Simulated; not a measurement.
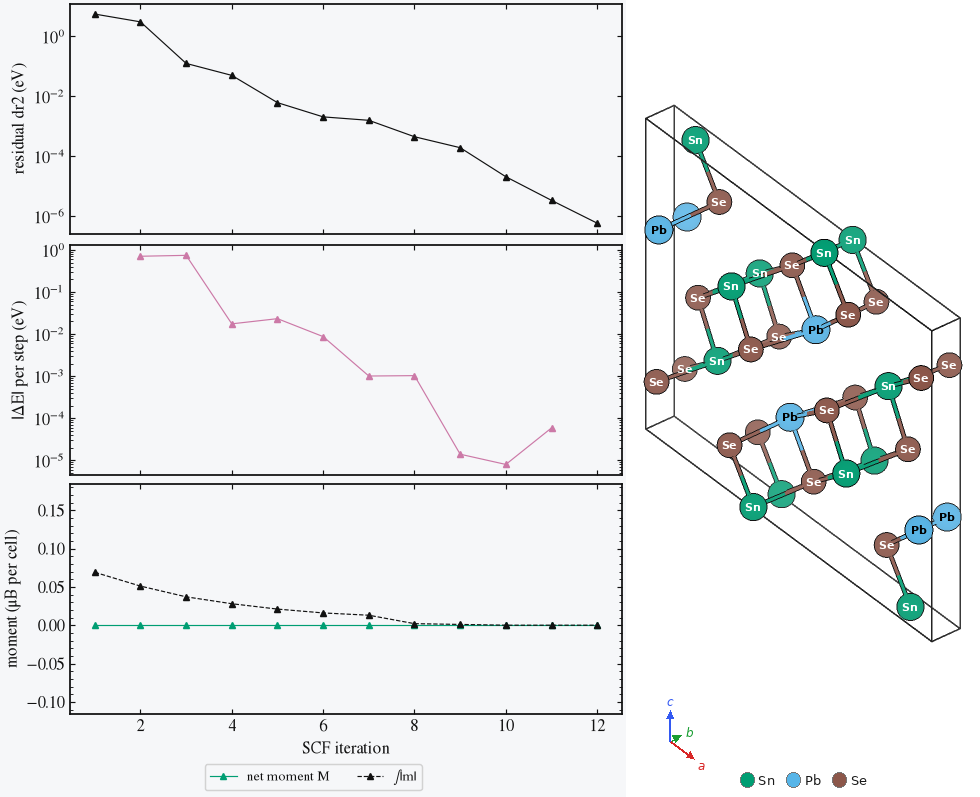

Beside the plot: the structure in its conventional cell.

The plot shows the SCF iterations of a calculation: density residual dr2, step-to-step change of the Harris–Foulkes energy, magnetic moments. Energy differences below 3 × 10⁻⁶ eV aren't drawn. dr2 is the charge part; the magnetisation has a residual of its own.

Sn2PbSe3 (12 atoms in the cell), run with an electronic-structure code.

```
crystal:
  lattice:
    - [7.4463852, -2.1556481, 0.0]
    - [7.4463852, 2.1556481, 0.0]
    - [-7.3307416, 0.0, 10.6780953]
  atoms:
    - { symbol: Sn, position: [0.624156, 0.624156, 0.994114], spin: 0.2 }
    - { symbol: Sn, position: [0.299239, 0.299239, 0.663866], spin: 0.2 }
    - { symbol: Sn, position: [0.700761, 0.700761, 0.336134], spin: 0.2 }
    - { symbol: Sn, position: [0.375844, 0.375844, 0.005886], spin: 0.2 }
    - { symbol: Pb, position: [0.954818, 0.954818, 0.328238], spin: 0.2 }
    - { symbol: Pb, position: [0.045182, 0.045182, 0.671762], spin: 0.2 }
    - { symbol: Se, position: [0.037196, 0.037196, 0.17723], spin: 0.2 }
    - { symbol: Se, position: [0.707551, 0.707551, 0.851963], spin: 0.2 }
    - { symbol: Se, position: [0.367121, 0.367121, 0.507201], spin: 0.2 }
    - { symbol: Se, position: [0.962804, 0.962804, 0.82277], spin: 0.2 }
    - { symbol: Se, position: [0.632879, 0.632879, 0.492799], spin: 0.2 }
    - { symbol: Se, position: [0.292449, 0.292449, 0.148037], spin: 0.2 }
basis:
  ecutwfc: "58.8 Ry"
kpoints:
  mp_grid: { grid: [8, 8, 4] }
hamiltonian:
  xc: pbe
scf:
  occupations: { method: gaussian, width: 0.02 }
  mixing: { preconditioner: kerker }
output:
  forces: true
  eigenvalues: true
  stress: true
magnetization:
  spin_polarized: true
```

Command:
```bash
dft run input.yaml --threads 4 --pin off --max-ram 8192MiB --backend cpu --events-out ev --progress --plain --runs-dir out
```

> Did the calculation converge?

It did not finish: the time limit cut it off after 12 iterations. The residual is still falling at the last step (down to 6 × 10⁻⁷). The program keeps the magnetisation out of the quasi-Newton mixer until iteration 6 and then restarts the mixer with it.

> What is the residual at the start and at the end?

It starts near 6 and ends near 6 × 10⁻⁷ eV.

> What happens to the magnetisation?

The net moment stays at 0.00 μB per cell, though in an unconverged run this needn't be final.

Run time: the run behind this (12 atoms in its input) was stopped at its time limit after 3.3 min of wall time on 4 threads of Intel Xeon Platinum 8488C (Sapphire Rapids), with a peak memory of 7 GiB. The host was shared, so the time is rough. The program was a development build.
